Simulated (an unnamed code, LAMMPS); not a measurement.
# Free surface of aqueous Mg2+ and triflate, 2.6 mol of salt per kg of water, from a frame at 280 K (80 atoms): geometry optimisation, part 2 of 3

How does free surface of aqueous Mg2+ and triflate, 2.6 mol of salt per kg of water, from a frame at 280 K (80 atoms) relax, and what do bonds, charges and levels look like afterwards?

unnamed code; Kohn-Sham DFT, r2SCAN+D4, PAW (set soft_2), plane waves.

The cell: 27 O, 2 S, 2 C, 6 F, 42 H and 1 Mg. The network of contacts between molecules at the start is that of the classical potential that made the cell. The Brillouin zone is sampled at Γ only, in a cell whose shortest periodic width is 10 Å.

So far. Step 3 (Single point at the start): Neighbours are counted within 1.21 Å (H-O), 1.88 Å (O-S), 2.52 Å (O-Mg), 1.62 Å (F-C), 2.21 Å (C-S).

## 4. Relaxation

With the cell held, the atoms are moved downhill towards a nearby minimum.

The input, input.yaml:

```yaml
crystal:
  lattice:
    - [9.57386, 0.0, 0.0]
    - [0.0, 9.57386, 0.0]
    - [0.0, 0.0, 21.24624]
  atoms:
    [... the 80 atom lines of step 3 ...]
kpoints:
  mp_grid: { grid: [1, 1, 1] }
hamiltonian:
  xc: r2scan
  dispersion: d4
scf:
  occupations: { method: fixed }
output:
  forces: true
relax:
  f_tol: 0.03
  max_steps: 200
```

Command:

```
$ dft run input.yaml --threads 4 --pin off --max-ram 8192MiB --backend cpu --events-out ev --progress --plain --runs-dir out
```

Numbers of over 12 decimals in the logs are rounded to 6 here.

Log:

```text
[...]
Crystal: 80 atoms, lattice volume = 1947.405 Å³
Basis set: ecut = 500 eV, 49361 PW (Γ), exchange–correlation on 288×288×640 points (64 copies of the dense FFT grid, shifted against one another)
Bands: 218, of which v1, the nominal top of the filled ones, is band 138 counted from 1 (137 counted from 0)
Symmetry: 1 space group operations
[...]
k-points: 1
[...]
SCF iter   1: F=—  HF=-25125.163529 eV  |F-HF|=—  |Δ(HF+E_count)|=         —  Δρ=5.87e-3  dr2=8.68e-1  dr2_τ=4.34e0  ethr=1.77e-3  ⟨swp⟩=5.0  Hψ=803  notcnv=0  defer=78
[...]
SCF iter   3: F=—  HF=-25124.379986 eV  |F-HF|=—  |Δ(HF+E_count)|=   8.54e-3  Δρ=1.43e-3  dr2=2.08e-2  dr2_τ=2.17e-3  ethr=3.61e-5  ⟨swp⟩=3.0  Hψ=283  notcnv=0  defer=36
automatic band count: iteration 3 solves 176 bands in place of 218: the levels show a gap, and the empty bands left out lie too high to hold charge; the band table lists the bands solved (type scf.n_extra_bands for more)
SCF iter   4: F=—  HF=-25124.385566 eV  |F-HF|=—  |Δ(HF+E_count)|=   5.58e-3  Δρ=6.43e-4  dr2=5.38e-3  dr2_τ=6.94e-4  ethr=7.55e-6  ⟨swp⟩=3.0  Hψ=309  notcnv=0  defer=36
[...]
SCF iter   7: F=-25124.386841 eV  HF=-25124.386839 eV  |F-HF|=2.02e-6  |Δ(HF+E_count)|=   2.91e-5  Δρ=2.06e-5  dr2=5.52e-6  dr2_τ=1.03e-6  ethr=8.15e-9  ⟨swp⟩=5.0  Hψ=631  notcnv=0
SCF 1 converged in 7 iterations: F = -25124.386841 eV  dr2 = 5.52e-6
[...]
relax step   1: F+E_penalty+E_count = -25124.38684058 eV  Δ(F+E_penalty+E_count) = +0.000e0 eV  max|allowed force component| = 2.631e0 eV/Å  Δτ_max = 0.0000 Å  (7 SCF iters, dr2 threshold 2.25e-5 eV, accepted)
[... from here on, the SCF cycles and remarks between the steps are left out ...]
relax step   2: F+E_penalty+E_count = -25126.90310820 eV  Δ(F+E_penalty+E_count) = -2.516e0 eV  max|allowed force component| = 1.435e0 eV/Å  Δτ_max = 0.1918 Å  (7 SCF iters, dr2 threshold 1.00e-4 eV, accepted)
relax step   3: F+E_penalty+E_count = -25127.66530582 eV  Δ(F+E_penalty+E_count) = -7.622e-1 eV  max|allowed force component| = 1.755e0 eV/Å  Δτ_max = 0.1943 Å  (7 SCF iters, dr2 threshold 1.00e-4 eV, accepted)
relax step   4: F+E_penalty+E_count = -25128.01539750 eV  Δ(F+E_penalty+E_count) = -3.501e-1 eV  max|allowed force component| = 1.542e0 eV/Å  Δτ_max = 0.1939 Å  (6 SCF iters, dr2 threshold 1.00e-4 eV, accepted)
relax step   5: F+E_penalty+E_count = -25128.22648848 eV  Δ(F+E_penalty+E_count) = -2.111e-1 eV  max|allowed force component| = 7.155e-1 eV/Å  Δτ_max = 0.1921 Å  (6 SCF iters, dr2 threshold 1.00e-4 eV, accepted)
relax step   6: F+E_penalty+E_count = -25128.35718303 eV  Δ(F+E_penalty+E_count) = -1.307e-1 eV  max|allowed force component| = 4.014e-1 eV/Å  Δτ_max = 0.1949 Å  (6 SCF iters, dr2 threshold 1.00e-4 eV, accepted)
relax step   7: F+E_penalty+E_count = -25128.45409123 eV  Δ(F+E_penalty+E_count) = -9.691e-2 eV  max|allowed force component| = 2.871e-1 eV/Å  Δτ_max = 0.1957 Å  (6 SCF iters, dr2 threshold 3.47e-5 eV, accepted)
relax step   8: F+E_penalty+E_count = -25128.53529692 eV  Δ(F+E_penalty+E_count) = -8.121e-2 eV  max|allowed force component| = 2.358e-1 eV/Å  Δτ_max = 0.1958 Å  (6 SCF iters, dr2 threshold 2.59e-5 eV, accepted)
relax step   9: F+E_penalty+E_count = -25128.60879401 eV  Δ(F+E_penalty+E_count) = -7.350e-2 eV  max|allowed force component| = 3.021e-1 eV/Å  Δτ_max = 0.1976 Å  (6 SCF iters, dr2 threshold 2.85e-5 eV, accepted)
relax step  10: F+E_penalty+E_count = -25128.67437892 eV  Δ(F+E_penalty+E_count) = -6.558e-2 eV  max|allowed force component| = 3.182e-1 eV/Å  Δτ_max = 0.1910 Å  (7 SCF iters, dr2 threshold 6.16e-5 eV, accepted)
relax step  11: F+E_penalty+E_count = -25128.70917670 eV  Δ(F+E_penalty+E_count) = -3.480e-2 eV  max|allowed force component| = 2.424e-1 eV/Å  Δτ_max = 0.1920 Å  (6 SCF iters, dr2 threshold 1.00e-4 eV, accepted)
relax step  12: F+E_penalty+E_count = -25128.73789038 eV  Δ(F+E_penalty+E_count) = -2.871e-2 eV  max|allowed force component| = 1.843e-1 eV/Å  Δτ_max = 0.1532 Å  (6 SCF iters, dr2 threshold 3.41e-5 eV, accepted)
relax step  13: F+E_penalty+E_count = -25128.75764619 eV  Δ(F+E_penalty+E_count) = -1.976e-2 eV  max|allowed force component| = 2.580e-1 eV/Å  Δτ_max = 0.1950 Å  (7 SCF iters, dr2 threshold 1.96e-5 eV, accepted)
relax step  14: F+E_penalty+E_count = -25128.77132872 eV  Δ(F+E_penalty+E_count) = -1.368e-2 eV  max|allowed force component| = 3.886e-1 eV/Å  Δτ_max = 0.1885 Å  (6 SCF iters, dr2 threshold 3.85e-5 eV, accepted)
relax step  15: F+E_penalty+E_count = -25128.78094359 eV  Δ(F+E_penalty+E_count) = -9.615e-3 eV  max|allowed force component| = 1.509e-1 eV/Å  Δτ_max = 0.0649 Å  (5 SCF iters, dr2 threshold 1.00e-4 eV, accepted)
relax step  16: F+E_penalty+E_count = -25128.78922689 eV  Δ(F+E_penalty+E_count) = -8.283e-3 eV  max|allowed force component| = 1.185e-1 eV/Å  Δτ_max = 0.2000 Å  (7 SCF iters, dr2 threshold 3.43e-6 eV, accepted)
relax step  17: F+E_penalty+E_count = -25128.79179000 eV  Δ(F+E_penalty+E_count) = -2.563e-3 eV  max|allowed force component| = 6.278e-2 eV/Å  Δτ_max = 0.0940 Å  (7 SCF iters, dr2 threshold 2.12e-6 eV, accepted)
relax step  18: F+E_penalty+E_count = -25128.79353213 eV  Δ(F+E_penalty+E_count) = -1.742e-3 eV  max|allowed force component| = 5.863e-2 eV/Å  Δτ_max = 0.0448 Å  (7 SCF iters, dr2 threshold 1.11e-6 eV, accepted)
relax step  19: F+E_penalty+E_count = -25128.79573553 eV  Δ(F+E_penalty+E_count) = -2.203e-3 eV  max|allowed force component| = 3.997e-2 eV/Å  Δτ_max = 0.0251 Å  (7 SCF iters, dr2 threshold 9.65e-7 eV, accepted)
relax step  20: F+E_penalty+E_count = -25128.79892937 eV  Δ(F+E_penalty+E_count) = -3.194e-3 eV  max|allowed force component| = 7.037e-2 eV/Å  Δτ_max = 0.0771 Å  (9 SCF iters, accepted)
relax step  21: F+E_penalty+E_count = -25128.80109122 eV  Δ(F+E_penalty+E_count) = -2.162e-3 eV  max|allowed force component| = 1.285e-1 eV/Å  Δτ_max = 0.0781 Å  (7 SCF iters, dr2 threshold 2.30e-6 eV, accepted)
relax step  22: F+E_penalty+E_count = -25128.80317418 eV  Δ(F+E_penalty+E_count) = -2.083e-3 eV  max|allowed force component| = 1.503e-1 eV/Å  Δτ_max = 0.0516 Å  (5 SCF iters, dr2 threshold 1.65e-5 eV, accepted)
relax step  23: F+E_penalty+E_count = -25128.80638250 eV  Δ(F+E_penalty+E_count) = -3.208e-3 eV  max|allowed force component| = 1.364e-1 eV/Å  Δτ_max = 0.0453 Å  (5 SCF iters, dr2 threshold 2.26e-5 eV, accepted)
relax step  24: F+E_penalty+E_count = -25128.81051795 eV  Δ(F+E_penalty+E_count) = -4.135e-3 eV  max|allowed force component| = 2.224e-1 eV/Å  Δτ_max = 0.1372 Å  (7 SCF iters, dr2 threshold 1.53e-5 eV, accepted)
relax step  25: F+E_penalty+E_count = -25128.81137825 eV  Δ(F+E_penalty+E_count) = -8.603e-4 eV  max|allowed force component| = 2.906e-1 eV/Å  Δτ_max = 0.0948 Å  (6 SCF iters, dr2 threshold 4.07e-5 eV, accepted)
relax step  26: F+E_penalty+E_count = -25128.81685261 eV  Δ(F+E_penalty+E_count) = -5.474e-3 eV  max|allowed force component| = 3.343e-1 eV/Å  Δτ_max = 0.0699 Å  (5 SCF iters, dr2 threshold 8.45e-5 eV, accepted)
relax step  27: F+E_penalty+E_count = -25128.82441766 eV  Δ(F+E_penalty+E_count) = -7.565e-3 eV  max|allowed force component| = 2.612e-1 eV/Å  Δτ_max = 0.0712 Å  (5 SCF iters, dr2 threshold 1.00e-4 eV, accepted)
relax step  28: F+E_penalty+E_count = -25128.83098292 eV  Δ(F+E_penalty+E_count) = -6.565e-3 eV  max|allowed force component| = 2.172e-1 eV/Å  Δτ_max = 0.0896 Å  (6 SCF iters, dr2 threshold 4.17e-5 eV, accepted)
relax step  29: F+E_penalty+E_count = -25128.83902156 eV  Δ(F+E_penalty+E_count) = -8.039e-3 eV  max|allowed force component| = 2.248e-1 eV/Å  Δτ_max = 0.1954 Å  (7 SCF iters, dr2 threshold 2.88e-5 eV, accepted)
relax step  30: F+E_penalty+E_count = -25128.84277030 eV  Δ(F+E_penalty+E_count) = -3.749e-3 eV  max|allowed force component| = 1.966e-1 eV/Å  Δτ_max = 0.0707 Å  (5 SCF iters, dr2 threshold 3.49e-5 eV, accepted)
relax step  31: F+E_penalty+E_count = -25128.84609285 eV  Δ(F+E_penalty+E_count) = -3.323e-3 eV  max|allowed force component| = 3.370e-2 eV/Å  Δτ_max = 0.0524 Å  (5 SCF iters, dr2 threshold 2.96e-5 eV, accepted)
relax step  32: F+E_penalty+E_count = -25128.84609936 eV  Δ(F+E_penalty+E_count) = -6.515e-6 eV  max|allowed force component| = 3.495e-2 eV/Å  Δτ_max = 0.0000 Å  (5 SCF iters, accepted)
relax step  33: F+E_penalty+E_count = -25128.84752496 eV  Δ(F+E_penalty+E_count) = -1.426e-3 eV  max|allowed force component| = 4.079e-2 eV/Å  Δτ_max = 0.0547 Å  (8 SCF iters, accepted)
relax step  34: F+E_penalty+E_count = -25128.84824517 eV  Δ(F+E_penalty+E_count) = -7.202e-4 eV  max|allowed force component| = 4.908e-2 eV/Å  Δτ_max = 0.0615 Å  (7 SCF iters, dr2 threshold 1.66e-6 eV, accepted)
relax step  35: F+E_penalty+E_count = -25128.84882595 eV  Δ(F+E_penalty+E_count) = -5.808e-4 eV  max|allowed force component| = 2.094e-2 eV/Å  Δτ_max = 0.0191 Å  (6 SCF iters, dr2 threshold 2.41e-6 eV, accepted)
relax step  36: F+E_penalty+E_count = -25128.84882654 eV  Δ(F+E_penalty+E_count) = -5.913e-7 eV  max|allowed force component| = 2.108e-2 eV/Å  Δτ_max = 0.0000 Å  (3 SCF iters, accepted)
[...]
SCF iter   2: F=-25128.848827 eV  HF=-25128.848827 eV  |F-HF|=9.76e-9  |Δ(HF+E_count)|=   2.47e-8  Δρ=9.25e-7  dr2=6.82e-9  dr2_τ=9.03e-10  ethr=7.96e-12  ⟨swp⟩=3.0  Hψ=493  notcnv=0
SCF 37 converged in 2 iterations: F = -25128.848827 eV  dr2 = 6.82e-9
SCF converged after 2 iterations
Free energy (F): -25128.848827 eV
[...]
Internal energy: -25128.848827 eV  (E = F + TS)
E sigma→0 (E₀):  -25128.848827 eV
Fermi energy:    -5.282585 eV
[...]
--- Forces (eV/Å), atoms counted from 1 ---
  atom   1  O     -0.00139608     0.00428039     0.00266832
  atom   2  S     -0.00182780     0.00146453    -0.01206157
  atom   3  O      0.00179456     0.00459328     0.00191121
  atom   4  O      0.00413553    -0.00126130    -0.00132197
  atom   5  C     -0.01156255    -0.02039389     0.01022639
  atom   6  F      0.00573411     0.00172454     0.00169506
  atom   7  F      0.00205543     0.00521357    -0.00281095
  atom   8  F      0.00139582     0.00445601    -0.00432413
  atom   9  O     -0.00337507     0.00977226     0.00745699
  atom  10  S     -0.00684446    -0.01613541    -0.02108867
  atom  11  O      0.00529812     0.00253023     0.00420023
  atom  12  O      0.00508698     0.00326635     0.00025266
  atom  13  C     -0.01464865    -0.01162362    -0.01038251
  atom  14  F     -0.00203495    -0.00290960     0.00524970
[...]
atom  79  H     -0.00214228    -0.00126087     0.00201526
  atom  80  Mg     0.00396115     0.00402364    -0.00166319
  max |Σ_I F_I| component: 8.04e-5 eV/Å
--- Relaxed structure (36 steps of the walk, 36 accepted, 0 SCFs on fresh bases) ---
  F+E_penalty+E_count = -25128.84882654 eV   max|allowed force component| = 2.108e-2 eV/Å
  atoms:
    - { symbol: O, position: [0.772538, 0.472531, 0.581671] }
    - { symbol: S, position: [0.905221, 0.407772, 0.595070] }
    - { symbol: O, position: [-0.00658843, 0.482435, 0.639540] }
    - { symbol: O, position: [0.980723, 0.356819, 0.539460] }
[...]
- { symbol: Mg, position: [0.227650, 0.676233, 0.447330] }
```

The job ended after 6.7 min (4 threads of AMD EPYC 9R45, shared host; peak memory 4.6 GiB).

The steps of the relaxation (22 of 36):

| step | energy less that of the first step (eV) | largest force component (eV/Å) |
| --- | --- | --- |
| 1 | 0.0000 | 2.6306 |
| 3 | -3.2785 | 1.7548 |
| 4 | -3.6286 | 1.5421 |
| 6 | -3.9703 | 0.4014 |
| 8 | -4.1485 | 0.2358 |
| 9 | -4.2220 | 0.3021 |
| 11 | -4.3223 | 0.2424 |
| 13 | -4.3708 | 0.2580 |
| 14 | -4.3845 | 0.3886 |
| 16 | -4.4024 | 0.1185 |
| 18 | -4.4067 | 0.0586 |
| 19 | -4.4089 | 0.0400 |
| 21 | -4.4143 | 0.1285 |
| 23 | -4.4195 | 0.1364 |
| 24 | -4.4237 | 0.2224 |
| 26 | -4.4300 | 0.3342 |
| 28 | -4.4441 | 0.2172 |
| 29 | -4.4522 | 0.2248 |
| 31 | -4.4593 | 0.0337 |
| 33 | -4.4607 | 0.0408 |
| 34 | -4.4614 | 0.0491 |
| 36 | -4.4620 | 0.0211 |

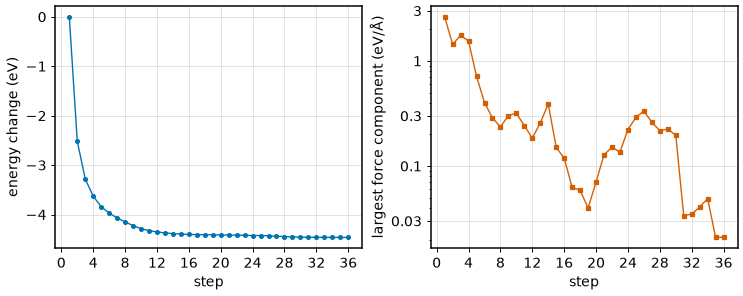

Energy and largest force along the relaxation.

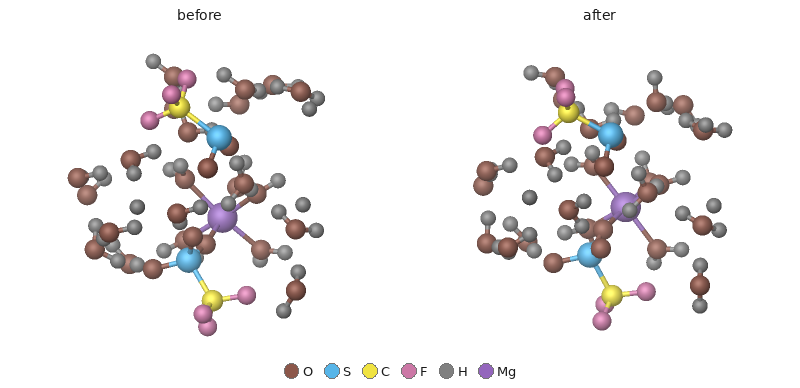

Before and after, at one scale. Bonds to atoms that aren't drawn are left out.

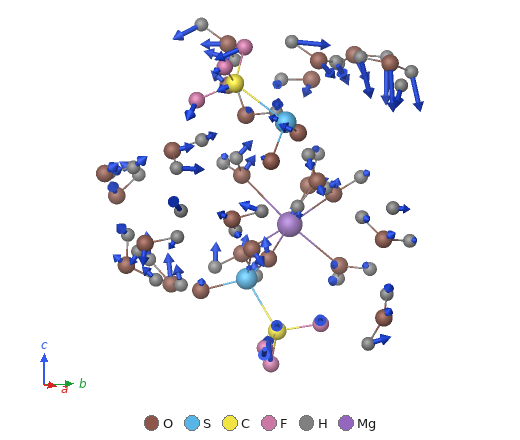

Displacements in the relaxation, scaled; the longest in the cell stands for 1.51 Å. Bonds to atoms that aren't drawn are left out.

The atoms that moved most (Å):

| atom | dx | dy | dz | length |
| --- | --- | --- | --- | --- |
| H64 | 0.027 | -0.040 | -1.512 | 1.513 |
| O53 | -0.125 | 0.137 | -1.499 | 1.511 |
| F16 | -1.213 | 0.253 | 0.804 | 1.477 |
| H55 | -0.261 | 0.419 | -1.318 | 1.408 |
| F14 | -1.244 | 0.334 | -0.336 | 1.331 |
| H54 | 0.133 | 0.248 | -1.222 | 1.254 |
| H58 | 1.002 | -0.613 | 0.427 | 1.250 |
| H69 | 0.251 | 1.163 | -0.118 | 1.195 |

The relaxation changed the energy by -55.8 meV/atom, and atoms moved by 0.69 Å r.m.s., 1.5 Å at most.

## 5. Local order after relaxation

Bonds before and after, by the cutoffs listed below:

| pair | bonds before | bonds after | mean before (Å) | mean after (Å) | spread before (Å) | spread after (Å) |
| --- | --- | --- | --- | --- | --- | --- |
| H-O | 42 | 42 | 1.000 | 0.977 | 0.000 | 0.011 |
| O-S | 6 | 6 | 1.454 | 1.454 | 0.019 | 0.008 |
| O-Mg | 6 | 6 | 2.038 | 2.072 | 0.044 | 0.037 |
| F-C | 6 | 6 | 1.360 | 1.334 | 0.022 | 0.006 |
| C-S | 2 | 2 | 1.905 | 1.853 | 0.029 | 0.005 |

Normalised to the volume that the atoms fill. g(r), total and by pair (bins of 0.2 Å):

| r (Å) | total | H-H | H-O | H-F | H-C | H-S | H-Mg |
| --- | --- | --- | --- | --- | --- | --- | --- |
| 0.90 | 5.50 | 0.00 | 15.55 | 0.00 | 0.00 | 0.00 | 0.00 |
| 1.10 | 0.25 | 0.00 | 0.70 | 0.00 | 0.00 | 0.00 | 0.00 |
| 1.30 | 0.45 | 0.00 | 0.00 | 0.00 | 0.00 | 0.00 | 0.00 |
| 1.50 | 1.55 | 3.90 | 0.30 | 0.00 | 0.00 | 0.00 | 0.00 |
| 1.70 | 0.63 | 0.18 | 1.64 | 0.00 | 0.00 | 0.00 | 0.00 |
| 1.90 | 0.90 | 0.00 | 2.33 | 0.00 | 0.00 | 0.00 | 0.00 |
| 2.10 | 0.87 | 1.68 | 0.09 | 0.35 | 0.00 | 0.00 | 0.00 |
| 2.30 | 0.75 | 2.73 | 0.00 | 0.00 | 0.00 | 0.00 | 0.00 |
| 2.50 | 0.53 | 1.23 | 0.00 | 0.00 | 0.00 | 0.00 | 0.00 |
| 2.70 | 1.06 | 0.20 | 0.34 | 0.92 | 0.00 | 1.34 | 13.94 |
| 2.90 | 1.03 | 0.50 | 0.79 | 0.00 | 0.00 | 2.44 | 0.00 |
| 3.10 | 1.24 | 0.98 | 2.25 | 0.34 | 0.00 | 1.55 | 0.00 |
| 3.30 | 1.30 | 1.26 | 2.15 | 0.31 | 1.41 | 0.48 | 0.00 |
| 3.50 | 1.15 | 1.00 | 1.66 | 0.97 | 0.83 | 0.41 | 0.78 |
| 3.70 | 1.19 | 1.76 | 1.08 | 0.86 | 0.71 | 1.08 | 0.72 |
| 3.90 | 1.11 | 1.53 | 1.22 | 0.53 | 1.33 | 0.66 | 0.67 |
| 4.10 | 1.09 | 1.41 | 0.90 | 0.39 | 0.29 | 1.50 | 2.38 |
| 4.30 | 1.19 | 0.98 | 1.17 | 1.18 | 1.08 | 2.17 | 2.20 |
| 4.50 | 0.96 | 0.91 | 0.87 | 1.06 | 1.25 | 2.46 | 0.49 |
| 4.70 | 0.98 | 0.82 | 1.18 | 1.13 | 0.67 | 0.89 | 2.72 |
| 4.90 | 0.84 | 0.83 | 0.85 | 0.90 | 0.62 | 0.62 | 0.41 |
| 5.10 | 0.97 | 1.01 | 1.01 | 0.58 | 1.52 | 0.58 | 1.92 |
| 5.30 | 0.84 | 0.90 | 0.85 | 0.83 | 1.08 | 1.24 | 0.35 |
| 5.50 | 0.96 | 0.83 | 1.14 | 0.83 | 0.84 | 0.50 | 1.35 |
| 5.70 | 0.94 | 1.04 | 0.91 | 0.82 | 1.69 | 1.07 | 1.53 |
| 5.90 | 0.86 | 0.85 | 0.92 | 0.96 | 0.73 | 1.14 | 1.46 |
| 6.10 | 0.87 | 1.00 | 0.84 | 0.72 | 0.94 | 1.06 | 0.26 |
| 6.30 | 0.91 | 0.95 | 0.90 | 1.09 | 0.75 | 1.01 | 1.00 |

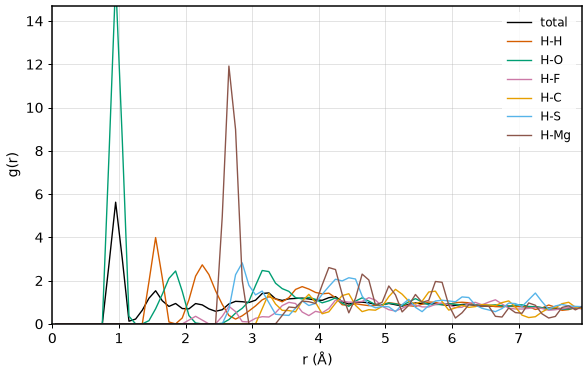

Pair distribution functions, lightly smoothed, with peaks cut at 14.

Bonds by pair of elements; cutoffs follow the first minimum of g(r), held within bounds set by covalent radii, and pairs that aren't listed don't count as bonded:

| pair A-B | cutoff (Å) | bonds | mean length (Å) | spread (Å) | shortest (Å) | B about A | A about B |
| --- | --- | --- | --- | --- | --- | --- | --- |
| H-O | 1.21 | 42 | 0.977 | 0.011 | 0.959 | 1 | 1.56 |
| O-S | 1.88 | 6 | 1.45 | 0.008 | 1.44 | 0.222 | 3 |
| O-Mg | 2.52 | 6 | 2.07 | 0.037 | 2.03 | 0.222 | 6 |
| F-C | 1.62 | 6 | 1.33 | 0.006 | 1.32 | 1 | 3 |
| C-S | 2.21 | 2 | 1.85 | 0.005 | 1.85 | 1 | 1 |

How many atoms have how many bonded neighbours:

| element | mean | 1 | 2 | 3 | 4 | 6 |
| --- | --- | --- | --- | --- | --- | --- |
| C | 4 | 0 | 0 | 0 | 2 | 0 |
| F | 1 | 6 | 0 | 0 | 0 | 0 |
| H | 1 | 42 | 0 | 0 | 0 | 0 |
| Mg | 6 | 0 | 0 | 0 | 0 | 1 |
| O | 2 | 5 | 17 | 5 | 0 | 0 |
| S | 4 | 0 | 0 | 0 | 2 | 0 |

Bond angles, per cent of each kind in bins of 5°:

| angle (°) | H-O-H | O-Mg-O | H-O-Mg |
| --- | --- | --- | --- |
| 85–90 | 0.0 | 33.3 | 0.0 |
| 90–95 | 0.0 | 46.7 | 0.0 |
| 95–100 | 0.0 | 0.0 | 0.0 |
| 100–105 | 9.5 | 0.0 | 0.0 |
| 105–110 | 85.7 | 0.0 | 0.0 |
| 110–115 | 4.8 | 0.0 | 20.0 |
| 115–120 | 0.0 | 0.0 | 30.0 |
| 120–125 | 0.0 | 0.0 | 40.0 |
| 125–130 | 0.0 | 0.0 | 10.0 |
| 130–135 | 0.0 | 0.0 | 0.0 |
| 135–140 | 0.0 | 0.0 | 0.0 |
| 140–145 | 0.0 | 0.0 | 0.0 |
| 145–150 | 0.0 | 0.0 | 0.0 |
| 150–155 | 0.0 | 0.0 | 0.0 |
| 155–160 | 0.0 | 0.0 | 0.0 |
| 160–165 | 0.0 | 0.0 | 0.0 |
| 165–170 | 0.0 | 0.0 | 0.0 |
| 170–175 | 0.0 | 6.7 | 0.0 |
| 175–180 | 0.0 | 13.3 | 0.0 |

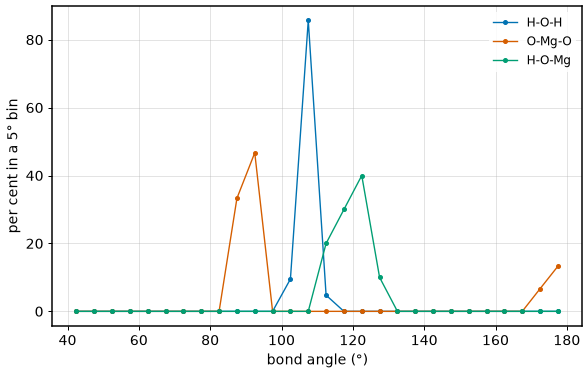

Distributions of the most common bond angles.

Bond angles (no mean is given where the spread exceeds 20°):

| angle | count | mean (°) | spread (°) |
| --- | --- | --- | --- |
| H-O-H | 21 | 107 | 1.5 |
| O-Mg-O | 15 | - | - |
| H-O-Mg | 10 | 119 | 4.9 |
| F-C-S | 6 | 110 | 0.8 |
| F-C-F | 6 | 109 | 0.6 |

Hydrogen bonds between water molecules (O–O under 3.5 Å, H–O···O angle under 30°):

| hydrogen bonds to other water | molecules |
| --- | --- |
| 0 | 0 |
| 1 | 2 |
| 2 | 7 |
| 3 | 9 |
| 4 | 2 |
| 5 | 1 |

First shells of the ions:

| ion | count | shell | mean number |
| --- | --- | --- | --- |
| Mg | 1 | water O within 2.8 A | 5 |

Bond length by coordination (bonds to H left out):

| element | coordination | atoms | mean bond length (Å) |
| --- | --- | --- | --- |
| O | 1 | 5 | 1.46 |
| O | 2 | 1 | 1.78 |
| O | 3 | 5 | 2.06 |

With the cutoffs above, all C atoms have 4, all F atoms have 1, all H atoms have 1 and all Mg atoms have 6 bonded neighbours. The H-O-H angle averages 107° with a spread of 1.5°. The 21 water molecules hold 2.67 hydrogen bonds each to other water on average, with a mean O–O distance of 2.74 Å. Ion shells in this frame: Mg 5.0 (water O within 2.8 Å).

(Part 2 of 3 ends here.)

[Logs are printed without paths, hosts, clocks, repeated set-up lines and the standing remarks that a program may print on its own settings, such as how far it seeks lower states.]

[Hosts, paths, dates, database ids (printed as entryN), source tags and the programs' standing remarks are cut or masked in the printed files.]
